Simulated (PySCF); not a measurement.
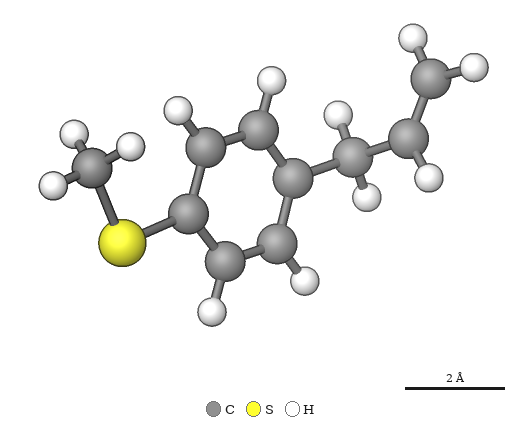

C$_{10}$H$_{12}$S, before the relaxation. Style: ball-and-stick. Shown at a tilt.

The start comes from GFN2-xTB. Its atoms were then displaced at random by about 0.01 Å.

Level of theory: PBE0-D3(BJ)/def2-SVP geometry optimisation, gas phase (PySCF).

```xyz
23

C    -3.6687    0.9833    0.8901
C    -3.0194    0.7391   -0.2179
C    -2.4351   -0.5951   -0.5496
C    -0.8794   -0.4784   -0.5524
C    -0.1938   -0.4552   -1.7466
C     1.1788   -0.3140   -1.7259
C     1.8763   -0.2166   -0.5155
S     3.6413   -0.0591   -0.6252
C     4.1486    0.1827    1.1207
C     1.1533   -0.2419    0.6855
C    -0.2294   -0.3713    0.6580
H    -3.8733    0.2534    1.6372
H    -4.1162    1.9982    1.0810
H    -2.8457    1.5220   -0.9405
H    -2.7329   -1.3375    0.2046
H    -2.7647   -0.9050   -1.5159
H    -0.7054   -0.5170   -2.6842
H     1.7325   -0.2908   -2.6411
H     3.6797    1.0606    1.5113
H     3.8865   -0.6947    1.6985
H     5.2107    0.3121    1.0530
H     1.6644   -0.1812    1.6182
H    -0.7602   -0.3700    1.5596
```

**Where does the relaxation end?**

The largest moves after the best rigid fit, 0.54 Å, are those of H12, H13 and H23. Largest moves by element: H 0.54 Å, C 0.34 Å, S 0.21 Å. Near-neighbour distances that change, for instance: C3–C4 1.560 → 1.511 Å, C11–H23 1.046 → 1.094 Å, S8–C9 1.834 → 1.798 Å, C3–H16 1.067 → 1.103 Å. Among the angles between lasting bonds that change: C2–C3–C4 108.9° → 113.3°, C5–C4–C11 121.7° → 117.7°, H15–C3–H16 110.0° → 106.3°. Among other motions, torsion angles change about C3–C4 by about 25°. Over 14 geometry steps the energy falls by 31.9 kJ/mol.

The structure at the end:

```xyz
23

C    -3.8729    0.7520    1.0292
C    -3.0510    0.7927   -0.0203
C    -2.4015   -0.3999   -0.6533
C    -0.8919   -0.3460   -0.6192
C    -0.1262   -0.5968   -1.7631
C     1.2624   -0.5663   -1.7259
C     1.9358   -0.2759   -0.5306
S     3.6967   -0.2596   -0.5996
C     4.1719    0.1336    1.0888
C     1.1802   -0.0175    0.6190
C    -0.2112   -0.0523    0.5651
H    -4.1399   -0.1950    1.5105
H    -4.3155    1.6608    1.4447
H    -2.8010    1.7628   -0.4683
H    -2.7571   -1.3173   -0.1525
H    -2.7244   -0.4761   -1.7057
H    -0.6286   -0.8251   -2.7075
H     1.8360   -0.7666   -2.6348
H     3.8119    1.1270    1.3949
H     3.8218   -0.6294    1.7997
H     5.2704    0.1404    1.0939
H     1.6670    0.2166    1.5665
H    -0.7851    0.1614    1.4712
```

After the run, drawn alike:

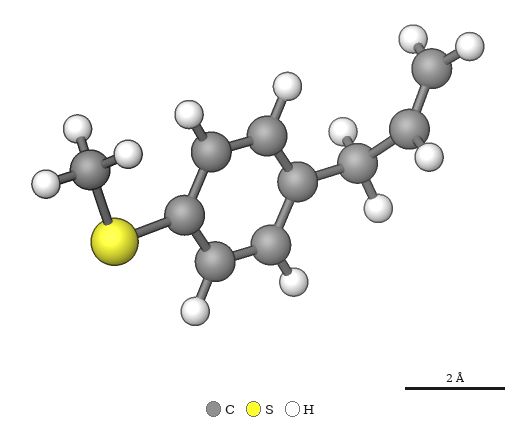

Time and hardware: the PBE0-D3(BJ)/def2-SVP geometry optimisation behind this (23 atoms in its input) took 3.4 min of wall time on one thread of AMD EPYC 9R45, with a peak memory of 0.94 GiB. The host was shared with other jobs, which can slow a run.
